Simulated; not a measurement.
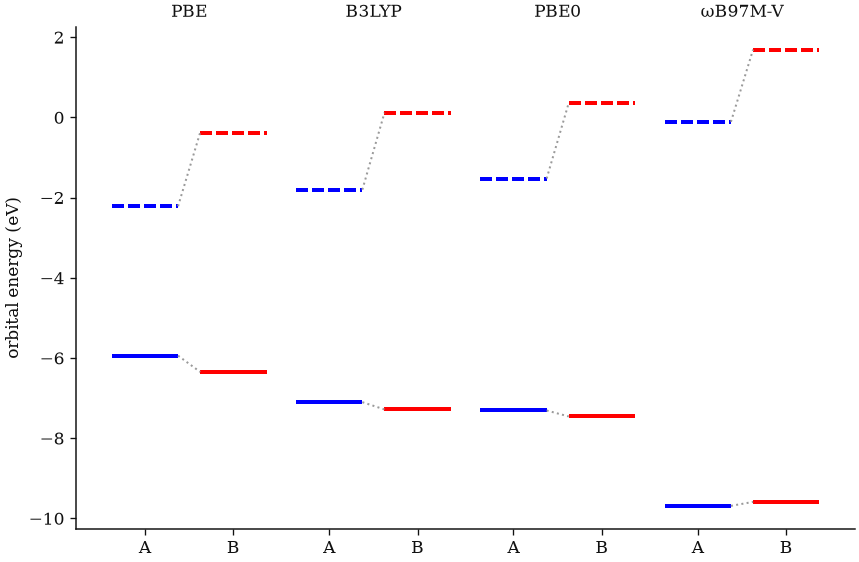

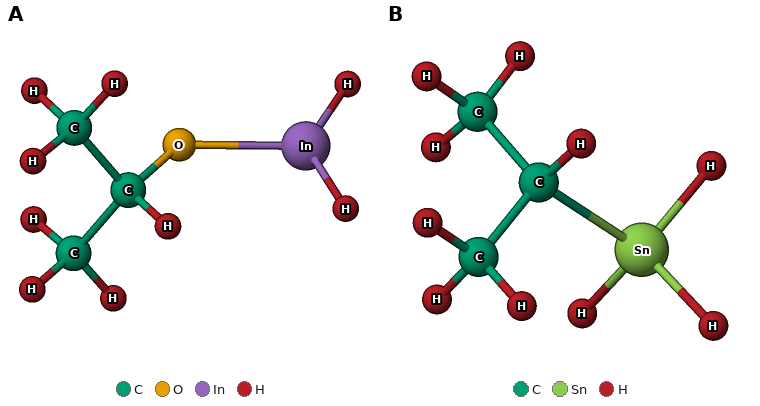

One change: A, C₃H₉InO (SMILES CC(C)[O][InH2]), becomes B, C₃H₁₀Sn (SMILES C[CH](C)[SnH3]). InH₂O (bound through O) on C is replaced by SnH₃. HOMO (solid) and LUMO (dashed) computed in def2-TZVPP at PBE0-D4/def2-TZVP geometries, both minima by their frequencies, gas phase. Empty levels above zero depend strongly on the basis.

**What does the change do to HOMO and LUMO?**

PBE: the HOMO falls by 0.41 eV, the LUMO rises by 1.84 eV, and the separation goes from 3.73 to 5.97 eV. B3LYP: the HOMO falls by 0.18 eV, the LUMO rises by 1.92 eV, and the separation goes from 5.30 to 7.40 eV. PBE0: the HOMO falls by 0.15 eV, the LUMO rises by 1.89 eV, and the separation goes from 5.79 to 7.82 eV. ωB97M-V: the HOMO rises by 0.10 eV, the LUMO rises by 1.80 eV, and the separation goes from 9.58 to 11.28 eV.

**Do the functionals agree on the effect?**

Not on every direction; the HOMO shift lies between −0.41 and 0.10 eV and the LUMO shift between 1.80 and 1.92 eV, while the separations themselves differ by up to 5.9 eV between functionals.

Known limits of this run: core potentials past krypton; spin-orbit coupling is left out, and with In and Sn it can shift these values; one conformer of each flexible molecule.
